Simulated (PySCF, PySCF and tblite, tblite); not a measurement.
# C₇H₁₂GeN₂: telling isomers apart by computed NMR, part 4 of 4

PySCF and tblite. Atoms count from 0.

### 14 Shieldings, isomer A, conformer 1: LC-wPBE/6-31G*

Job settings and geometry (Å):

```
{"job": {"xc": "LC-wPBE", "basis": "6-31G*", "kind": "nmr", "pop": false}, "charge": 0, "multiplicity": 1}
C     -2.255212     1.214018    -1.225303
C     -1.936410     0.496857     0.087290
C     -2.697827    -0.826899     0.176091
C     -0.459319     0.229334     0.169353
C      0.341081     0.730173     1.195186
N      1.637791     0.485492     1.256273
C      2.175891    -0.265850     0.299175
Ge     4.089102    -0.576622     0.507464
C      1.375606    -0.761694    -0.723889
N      0.081003    -0.519117    -0.788360
H     -1.733884     2.167711    -1.276513
H     -1.938243     0.599353    -2.063614
H     -3.324066     1.397355    -1.303628
H     -2.223390     1.136435     0.928992
H     -2.491055    -1.324709     1.121323
H     -2.389850    -1.480552    -0.635754
H     -3.768256    -0.650818     0.102911
H     -0.069114     1.344944     1.986800
H      4.682021     0.547856     1.275525
H      4.757569    -0.703964    -0.823419
H      4.339417    -1.848566     1.248769
H      1.796731    -1.371349    -1.515523
```

What it wrote:

```text
coarse grid: 83584 points
cycle   1  E = -2459.5628983300  dE =  1.496e+00  |g| = 5.663e-01  |ddm| = 4.576e+00
cycle   2  E = -2459.5994393795  dE = -3.654e-02  |g| = 4.876e-01  |ddm| = 8.087e-01
cycle   3  E = -2459.6303533703  dE = -3.091e-02  |g| = 5.585e-02  |ddm| = 3.350e-01
cycle   4  E = -2459.6312071161  dE = -8.537e-04  |g| = 2.101e-02  |ddm| = 1.054e-01
cycle   5  E = -2459.6313103386  dE = -1.032e-04  |g| = 6.836e-03  |ddm| = 3.216e-02
cycle   6  E = -2459.6313224859  dE = -1.215e-05  |g| = 1.982e-03  |ddm| = 9.796e-03
cycle   7  E = -2459.6313238276  dE = -1.342e-06  |g| = 6.999e-04  |ddm| = 4.247e-03
final grid: 177944 points
cycle   8  E = -2459.6312346919  dE = -4.622e-07  |g| = 6.668e-04  |ddm| = 2.274e-03
cycle   9  E = -2459.6312344505  dE =  2.414e-07  |g| = 6.517e-04  |ddm| = 1.288e-03
cycle  10  E = -2459.6312348106  dE = -3.601e-07  |g| = 9.186e-05  |ddm| = 5.442e-04
cycle  11  E = -2459.6312348154  dE = -4.778e-09  |g| = 4.789e-05  |ddm| = 1.743e-04
cycle  12  E = -2459.6312348177  dE = -2.307e-09  |g| = 2.231e-05  |ddm| = 1.631e-04
cycle  13  E = -2459.6312348181  dE = -3.292e-10  |g| = 7.735e-06  |ddm| = 4.727e-05
converged SCF energy = -2459.6312348181

GIAO shielding tensors (ppm)
atom      isotropic    diamagn.    paramagn.     s11        s22        s33       span
  0 C      178.008     248.056     -70.048    165.977    171.747    196.299     30.322
  1 C      167.409     244.692     -77.283    160.901    162.346    178.980     18.079
  2 C      177.712     248.112     -70.400    165.874    171.018    196.243     30.369
  3 C       40.949     255.561    -214.613    -45.610      2.458    165.999    211.609
  4 C       57.575     260.791    -203.216    -44.677     63.434    153.968    198.645
  5 N      -92.911     327.192    -420.103   -416.583   -173.824    311.675    728.258
  6 C       49.389     249.806    -200.418    -38.420     22.957    163.629    202.050
  7 Ge    1718.612    2758.207   -1039.595   1612.946   1736.834   1806.056    193.110
  8 C       51.866     257.771    -205.906    -59.020     55.747    158.869    217.889
  9 N      -54.363     330.579    -384.941   -346.231   -136.878    320.021    666.252
 10 H       31.319      30.607       0.712     27.013     29.451     37.493     10.481
 11 H       30.620      30.605       0.015     26.015     30.071     35.772      9.757
 12 H       31.269      30.304       0.965     27.176     28.754     37.878     10.703
 13 H       29.521      32.655      -3.134     26.166     27.228     35.170      9.003
 14 H       31.314      30.664       0.650     26.965     29.513     37.464     10.499
 15 H       30.684      30.652       0.032     26.132     30.137     35.784      9.651
 16 H       31.256      30.337       0.919     27.181     28.699     37.887     10.706
 17 H       23.728      32.680      -8.952     19.878     22.003     29.302      9.423
 18 H       28.184      28.753      -0.568     20.866     23.479     40.208     19.343
 19 H       28.123      28.852      -0.729     20.928     23.675     39.767     18.838
 20 H       28.216      28.819      -0.604     22.077     22.825     39.745     17.668
 21 H       23.586      31.848      -8.263     18.916     22.184     29.656     10.740
```

Wall time 74 s (1 thread of Arm Neoverse V1, shared host); peak memory 1 GiB.

Key values: HOMO -9.44 eV, LUMO 1.03 eV; dipole 0.87 D.

### 15 Single-point energy, isomer A, conformer 1: HF/6-31G*

Changed since step 14:

```diff
@@ -1,2 +1,2 @@
-{"job": {"xc": "LC-wPBE", "basis": "6-31G*", "kind": "nmr", "pop": false}, "charge": 0, "multiplicity": 1}
+{"job": {"xc": "HF", "basis": "6-31G*", "kind": "sp"}, "charge": 0, "multiplicity": 1}
 C     -2.255212     1.214018    -1.225303
```

What it wrote:

```text
final grid: 177944 points
cycle   1  E = -2455.8844612394  dE =  2.016e+00  |g| = 5.993e-01  |ddm| = 4.465e+00
cycle   2  E = -2455.9964456214  dE = -1.120e-01  |g| = 2.439e-01  |ddm| = 8.475e-01
cycle   3  E = -2456.0099313687  dE = -1.349e-02  |g| = 9.100e-02  |ddm| = 3.272e-01
cycle   4  E = -2456.0124225680  dE = -2.491e-03  |g| = 2.013e-02  |ddm| = 1.304e-01
cycle   5  E = -2456.0125552378  dE = -1.327e-04  |g| = 5.968e-03  |ddm| = 3.051e-02
cycle   6  E = -2456.0125785992  dE = -2.336e-05  |g| = 2.766e-03  |ddm| = 1.348e-02
cycle   7  E = -2456.0125824066  dE = -3.807e-06  |g| = 1.115e-03  |ddm| = 5.499e-03
cycle   8  E = -2456.0125830345  dE = -6.279e-07  |g| = 3.348e-04  |ddm| = 2.103e-03
cycle   9  E = -2456.0125831178  dE = -8.329e-08  |g| = 1.321e-04  |ddm| = 7.593e-04
cycle  10  E = -2456.0125831339  dE = -1.607e-08  |g| = 6.433e-05  |ddm| = 2.970e-04
cycle  11  E = -2456.0125831394  dE = -5.509e-09  |g| = 2.616e-05  |ddm| = 1.981e-04
cycle  12  E = -2456.0125831403  dE = -9.018e-10  |g| = 1.082e-05  |ddm| = 8.618e-05
converged SCF energy = -2456.0125831403
```

Wall time 6.9 s (1 thread of Arm Neoverse V1, shared host); peak memory 0.6 GiB.

Key values: HOMO -9.34 eV, LUMO 2.60 eV; dipole 0.88 D.

### 16 Shieldings, isomer A, conformer 2: LC-wPBE/6-31G*

Job settings and geometry (Å):

```
{"job": {"xc": "LC-wPBE", "basis": "6-31G*", "kind": "nmr", "pop": false}, "charge": 0, "multiplicity": 1}
C     -2.580688    -1.028679     0.887141
C     -1.941841    -0.084981    -0.133422
C     -2.499433     1.332615     0.007151
C     -0.445852    -0.081777     0.016787
C      0.204040     0.333650     1.179837
N      1.519596     0.328332     1.286152
C      2.229971    -0.092622     0.241626
Ge     4.158210    -0.077517     0.528422
C      1.580759    -0.503766    -0.915441
N      0.264668    -0.497760    -1.026164
H     -2.396179    -0.683934     1.902000
H     -3.655721    -1.073365     0.729632
H     -2.174661    -2.032514     0.783929
H     -2.156988    -0.453272    -1.141407
H     -3.572736     1.328245    -0.167860
H     -2.034236     1.998169    -0.716647
H     -2.315559     1.724130     1.005062
H     -0.339226     0.681617     2.048629
H      4.888623     0.202139    -0.745374
H      4.629180    -1.405906     1.022177
H      4.487988     0.952090     1.546953
H      2.139672    -0.845508    -1.779161
```

What it wrote:

```text
coarse grid: 83584 points
cycle   1  E = -2459.5607180210  dE =  1.495e+00  |g| = 5.666e-01  |ddm| = 4.589e+00
cycle   2  E = -2459.5976651352  dE = -3.695e-02  |g| = 4.871e-01  |ddm| = 8.058e-01
cycle   3  E = -2459.6283368603  dE = -3.067e-02  |g| = 5.631e-02  |ddm| = 3.280e-01
cycle   4  E = -2459.6291993463  dE = -8.625e-04  |g| = 2.164e-02  |ddm| = 1.062e-01
cycle   5  E = -2459.6293107811  dE = -1.114e-04  |g| = 7.170e-03  |ddm| = 3.348e-02
cycle   6  E = -2459.6293240718  dE = -1.329e-05  |g| = 2.125e-03  |ddm| = 1.040e-02
cycle   7  E = -2459.6293256337  dE = -1.562e-06  |g| = 7.584e-04  |ddm| = 4.360e-03
final grid: 177944 points
cycle   8  E = -2459.6292251798  dE = -3.020e-07  |g| = 7.263e-04  |ddm| = 2.420e-03
cycle   9  E = -2459.6292252647  dE = -8.494e-08  |g| = 7.362e-04  |ddm| = 1.468e-03
cycle  10  E = -2459.6292254083  dE = -1.436e-07  |g| = 9.577e-05  |ddm| = 6.440e-04
cycle  11  E = -2459.6292254142  dE = -5.904e-09  |g| = 5.162e-05  |ddm| = 1.965e-04
cycle  12  E = -2459.6292254170  dE = -2.783e-09  |g| = 2.306e-05  |ddm| = 1.814e-04
cycle  13  E = -2459.6292254174  dE = -3.811e-10  |g| = 8.823e-06  |ddm| = 4.906e-05
converged SCF energy = -2459.6292254174

GIAO shielding tensors (ppm)
atom      isotropic    diamagn.    paramagn.     s11        s22        s33       span
  0 C      177.943     248.048     -70.105    166.523    171.733    195.572     29.048
  1 C      165.209     245.320     -80.111    149.836    163.564    182.228     32.392
  2 C      177.939     248.383     -70.444    166.470    171.787    195.560     29.090
  3 C       40.567     254.732    -214.165    -45.025      1.296    165.431    210.456
  4 C       58.229     261.531    -203.302    -48.249     56.347    166.589    214.838
  5 N      -90.106     326.976    -417.082   -415.372   -173.350    318.405    733.777
  6 C       49.878     249.624    -199.746    -38.840     24.709    163.766    202.606
  7 Ge    1718.651    2758.115   -1039.464   1612.937   1736.541   1806.476    193.539
  8 C       52.329     258.046    -205.718    -57.595     56.152    158.429    216.025
  9 N      -57.393     330.428    -387.821   -333.439   -135.905    297.166    630.605
 10 H       31.132      31.193      -0.061     27.085     30.254     36.057      8.971
 11 H       31.091      30.187       0.904     27.113     28.409     37.752     10.639
 12 H       31.084      30.383       0.701     26.840     29.444     36.967     10.127
 13 H       29.218      32.255      -3.037     25.832     26.892     34.931      9.099
 14 H       31.091      30.396       0.695     27.105     28.417     37.751     10.646
 15 H       31.088      30.712       0.377     26.860     29.446     36.960     10.100
 16 H       31.127      31.457      -0.330     27.079     30.237     36.063      8.984
 17 H       23.506      33.694     -10.187     19.392     20.761     30.366     10.974
 18 H       28.125      28.760      -0.635     20.960     23.590     39.825     18.866
 19 H       28.220      28.674      -0.454     22.107     22.793     39.760     17.653
 20 H       28.190      28.854      -0.664     20.849     23.566     40.156     19.307
 21 H       23.720      31.416      -7.695     19.237     22.397     29.527     10.290
```

Run time: 75 s. Hardware: 1 thread of Arm Neoverse V1, shared host; peak memory 1 GiB.

Key values: HOMO -9.43 eV, LUMO 1.12 eV; dipole 1.04 D.

### 17 Single-point energy, isomer A, conformer 2: HF/6-31G*

Changed since step 16:

```diff
@@ -1,2 +1,2 @@
-{"job": {"xc": "LC-wPBE", "basis": "6-31G*", "kind": "nmr", "pop": false}, "charge": 0, "multiplicity": 1}
+{"job": {"xc": "HF", "basis": "6-31G*", "kind": "sp"}, "charge": 0, "multiplicity": 1}
 C     -2.580688    -1.028679     0.887141
```

What it wrote:

```text
final grid: 177944 points
cycle   1  E = -2455.8822034633  dE =  2.015e+00  |g| = 6.008e-01  |ddm| = 4.477e+00
cycle   2  E = -2455.9942256908  dE = -1.120e-01  |g| = 2.480e-01  |ddm| = 8.473e-01
cycle   3  E = -2456.0080443368  dE = -1.382e-02  |g| = 9.224e-02  |ddm| = 3.236e-01
cycle   4  E = -2456.0106157761  dE = -2.571e-03  |g| = 2.076e-02  |ddm| = 1.343e-01
cycle   5  E = -2456.0107559760  dE = -1.402e-04  |g| = 6.298e-03  |ddm| = 3.087e-02
cycle   6  E = -2456.0107804094  dE = -2.443e-05  |g| = 2.937e-03  |ddm| = 1.380e-02
cycle   7  E = -2456.0107847054  dE = -4.296e-06  |g| = 1.156e-03  |ddm| = 5.728e-03
cycle   8  E = -2456.0107853764  dE = -6.710e-07  |g| = 3.030e-04  |ddm| = 2.239e-03
cycle   9  E = -2456.0107854434  dE = -6.695e-08  |g| = 1.231e-04  |ddm| = 7.061e-04
cycle  10  E = -2456.0107854554  dE = -1.207e-08  |g| = 6.038e-05  |ddm| = 2.520e-04
cycle  11  E = -2456.0107854599  dE = -4.472e-09  |g| = 2.715e-05  |ddm| = 1.734e-04
cycle  12  E = -2456.0107854608  dE = -9.095e-10  |g| = 1.280e-05  |ddm| = 7.962e-05
converged SCF energy = -2456.0107854608
```

Wall time 6.9 s (1 thread of Arm Neoverse V1, shared host); peak memory 0.61 GiB.

This run: HOMO -9.32 eV, LUMO 2.70 eV; dipole 1.06 D.

### 18 The ensemble, isomer A: properties at LC-wPBE/6-31G*

Job settings and geometry (Å):

```
{"job": {"study": "conf", "smiles": "CC(C)c1cn[c]([GeH3])cn1", "search": {"seed": 4830, "n_embed": 60, "ff_keep": 14, "window": 2.5, "nmax": 6, "temps": [250, 298.15, 350], "t_ref": 298.15, "order": 0.001}, "level": {"nmr": {"xc": "LC-wPBE", "basis": "6-31G*"}, "sp": {"xc": "HF", "basis": "6-31G*"}, "change": "LC-wPBE/6-31G*; energies HF/6-31G*"}, "kind": "conf"}, "charge": 0, "multiplicity": 1}
C     -2.255212     1.214018    -1.225303
C     -1.936410     0.496857     0.087290
C     -2.697827    -0.826899     0.176091
C     -0.459319     0.229334     0.169353
C      0.341081     0.730173     1.195186
N      1.637791     0.485492     1.256273
C      2.175891    -0.265850     0.299175
Ge     4.089102    -0.576622     0.507464
C      1.375606    -0.761694    -0.723889
N      0.081003    -0.519117    -0.788360
H     -1.733884     2.167711    -1.276513
H     -1.938243     0.599353    -2.063614
H     -3.324066     1.397355    -1.303628
H     -2.223390     1.136435     0.928992
H     -2.491055    -1.324709     1.121323
H     -2.389850    -1.480552    -0.635754
H     -3.768256    -0.650818     0.102911
H     -0.069114     1.344944     1.986800
H      4.682021     0.547856     1.275525
H      4.757569    -0.703964    -0.823419
H      4.339417    -1.848566     1.248769
H      1.796731    -1.371349    -1.515523
```

What it wrote:

```text
conformer  sym    E(xTB)   E(DFT)   G(298.15 K)  weight  dipole/D
    1     C1      0.010    0.000    0.000   0.9258    0.879
    2     C1      0.000    1.154    1.496   0.0741    1.057

mean shielding (ppm) by class
class atoms           250 K   298.15 K      350 K
  0 C  0,2          177.864    177.866    177.868
  1 C  1            167.295    167.246    167.195
  2 C  3             40.929     40.921     40.912
  3 C  4             57.609     57.623     57.639
  4 N  5            -92.766    -92.703    -92.638
  5 C  6             49.414     49.425     49.436
  6 Ge 7           1718.614   1718.615   1718.616
  7 C  8             51.889       51.9     51.911
  8 N  9            -54.519    -54.587    -54.658
  9 H  10,11,12      31.078     31.079     31.079
 10 H  13            29.506     29.499     29.492
 11 H  17            23.716     23.711     23.706
 12 H  18,19,20      28.175     28.175     28.175
 13 H  21            23.593     23.596     23.599
```

Wall time 2.7 min (1 thread of Arm Neoverse V1, shared host). This counts the runs that the step sums up.

Against the first level, at 298 K (shieldings, ppm; largest changes first):

```csv
atoms,PBE0/6-31G*,LC-wPBE/6-31G*,change
C1,160.5,167.2,+6.7
"C0, C2",172.3,177.9,+5.5
Ge7,1715,1719,+4
C6,47.2,49.4,+2.3
N9,-53.0,-54.6,-1.6
N5,-92.3,-92.7,-0.4
C4,57.3,57.6,+0.3
"H18, H19, H20",28.08,28.18,+0.09
C8,52.0,51.9,-0.1
"H10, H11, H12 and 3 more",31.02,31.08,+0.06
```

Weights: from PBE0/6-31G* energies 1: 92 %, 2: 8 %; from HF/6-31G* energies 1: 93 %, 2: 7 % (with a dispersion term where the level has one and the same thermal terms, so they don't follow from the SCF energies alone). Times: 79 s and 2.7 min.

### 19 Which isomer fits the signals?

Job settings and geometry (Å):

```
{"job": {"study": "set", "relation": "regioisomers", "members": [{"smiles": "[CH3:1][CH:2]([CH3:3])[c:4]1[cH:5][n:6][c:7]([GeH3:8])[cH:9][n:10]1"}, {"smiles": "[CH3:1][CH:2]([CH3:3])[c:4]1[n:5][cH:6][cH:7][n:8][c:9]1[GeH3:10]"}, {"smiles": "[CH3:1][CH:2]([CH3:3])[c:4]1[cH:5][n:6][cH:7][c:8]([GeH3:9])[n:10]1"}], "charge": 0, "search": {"seed": 4830, "n_embed": 60, "ff_keep": 14, "window": 2.5, "nmax": 6, "temps": [250, 298.15, 350], "t_ref": 298.15, "order": 0.001}, "level": {"nmr": {"xc": "PBE0", "basis": "6-31G*"}}, "dp4": {"C": [2.5, 10], "H": [0.15, 10]}, "second_levels": [{"nmr": {"xc": "LC-wPBE", "basis": "6-31G*"}, "wide": true, "sp": {"xc": "HF", "basis": "6-31G*"}, "change": "LC-wPBE/6-31G*; energies HF/6-31G*"}], "kind": "set"}, "charge": 0, "multiplicity": 1}
C     -2.255212     1.214018    -1.225303
C     -1.936410     0.496857     0.087290
C     -2.697827    -0.826899     0.176091
C     -0.459319     0.229334     0.169353
C      0.341081     0.730173     1.195186
N      1.637791     0.485492     1.256273
C      2.175891    -0.265850     0.299175
Ge     4.089102    -0.576622     0.507464
C      1.375606    -0.761694    -0.723889
N      0.081003    -0.519117    -0.788360
H     -1.733884     2.167711    -1.276513
H     -1.938243     0.599353    -2.063614
H     -3.324066     1.397355    -1.303628
H     -2.223390     1.136435     0.928992
H     -2.491055    -1.324709     1.121323
H     -2.389850    -1.480552    -0.635754
H     -3.768256    -0.650818     0.102911
H     -0.069114     1.344944     1.986800
H      4.682021     0.547856     1.275525
H      4.757569    -0.703964    -0.823419
H      4.339417    -1.848566     1.248769
H      1.796731    -1.371349    -1.515523
```

What it wrote:

```text
isomer  G rel   conformers  SMILES
A     0.105      2   CC(C)c1cn[c]([GeH3])cn1
B     0.881      2   CC(C)c1nccn[c]1[GeH3]
C     0.000      2   CC(C)c1cnc[c]([GeH3])n1

signals of isomer A at the second level: probabilities [0.98758, 0.0, 0.01242]
```

The 3 candidates (regioisomers), with energies and dipoles from their ensembles above, at 298 K; shieldings at PBE0/6-31G*:

```csv
isomer,SMILES,conformers,ΔE,ΔG,μ rms (D)
A,CC(C)c1cn[c]([GeH3])cn1,2,0.03,0.10,1.00
B,CC(C)c1nccn[c]1[GeH3],2,0.25,0.88,0.68
C,CC(C)c1cnc[c]([GeH3])n1,2,0.00,0.00,0.90
```

Energies in kcal/mol.

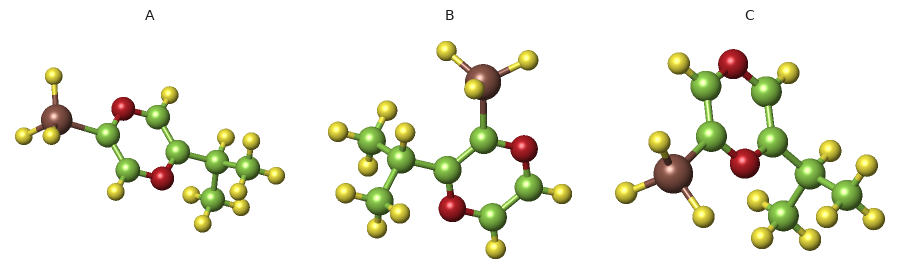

The leading conformer of each candidate.

The signals of isomer A, computed at a second level (LC-wPBE/6-31G*), stand in for a spectrum. The test takes 7 C values, 9 H values (hydrogens on carbon alone). Each candidate's shieldings are matched to them as sorted lists by a straight-line fit, or by a shift alone where signals are few or close (slope 1; a small slope inflates the errors), and the errors are weighed by Student-t tails (C: width 2.5 ppm, H: width 0.15 ppm).

```csv
candidate,C slope,C mean error,C largest,H slope,H mean error,H largest,P(C),P(H),P(all)
A,0.96,0.8,1.7,0.99,0.00,0.01,96.7,69.4,98.8
B,0.96,3.6,7.5,0.97,0.05,0.20,0.0,4.9,0.0
C,0.96,1.8,3.9,0.97,0.02,0.07,3.3,25.7,1.2
```

Errors in ppm, probabilities in per cent.

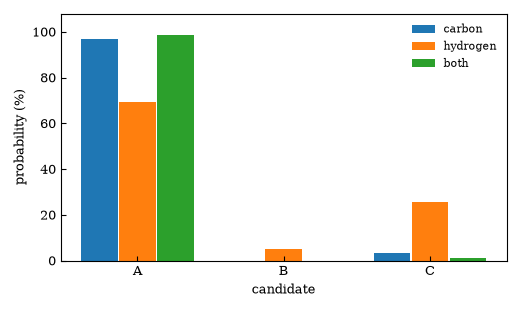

Probabilities for the signals of isomer A.

### 20 What came out

The summary covers parts 1 to 4.

```
                                   quantity                                                 value
                       conformers, isomer A   2; the first in weight is no. 1 (C1), 92 % at 298 K
          root-mean-square dipole, isomer A                                                1.00 D
averaged ¹³C shifts, isomer A (PBE0/6-31G*)            155.5, 149.2, 144.4, 139.1, 35.9, 24.1 ppm
 averaged ¹H shifts, isomer A (PBE0/6-31G*)                      8.79, 8.69, 4.33, 2.97, 1.40 ppm
                       conformers, isomer B  2; the first in weight is no. 1 (C1), 100 % at 298 K
          root-mean-square dipole, isomer B                                                0.68 D
averaged ¹³C shifts, isomer B (PBE0/6-31G*)            160.5, 152.0, 138.2, 137.7, 38.3, 23.2 ppm
 averaged ¹H shifts, isomer B (PBE0/6-31G*)                      8.62, 8.58, 4.44, 3.15, 1.40 ppm
                       conformers, isomer C   2; the first in weight is no. 1 (C1), 87 % at 298 K
          root-mean-square dipole, isomer C                                                0.90 D
averaged ¹³C shifts, isomer C (PBE0/6-31G*)            156.9, 151.4, 142.8, 137.2, 36.0, 24.0 ppm
 averaged ¹H shifts, isomer C (PBE0/6-31G*)                      8.70, 8.51, 4.35, 3.02, 1.42 ppm
                      lowest in free energy              A, C, within 0.5 kcal/mol of one another
              signals of A (LC-wPBE/6-31G*)                                      best fit A, 99 %
```

**Reading.** Conformer 1 leads for isomer A with 92 % at 298 K, and its share goes from 95 % at 250 K to 90 % at 350 K. xTB puts no. 2 lowest, DFT no. 1. Among conformers of isomer A over 5 %, H13 differs by 0.27 ppm, while the average moves by 0.01 ppm from 250 to 350 K. Spin-orbit coupling is left out, which matters at and beside the heavy atoms. At 298 K conformer 1 holds 100 % of the ensemble for isomer B (100 % at 250 K, 99 % at 350 K). At 298 K conformer 1 holds 87 % of the ensemble for isomer C (91 % at 250 K, 83 % at 350 K). Among conformers of isomer C over 5 %, H13 differs by 0.31 ppm, while the average moves by 0.02 ppm from 250 to 350 K. Going from PBE0/6-31G* to LC-wPBE/6-31G* moves C1 of isomer A most, by 6.7 ppm of raw shielding; the energies behind both averages, dispersion terms included where typed, rank the same conformer first. The test names the right isomer, A, with 99 %. The stand-in spectrum is computed, so it shares geometries and errors with the candidates; a measured one would test harder.
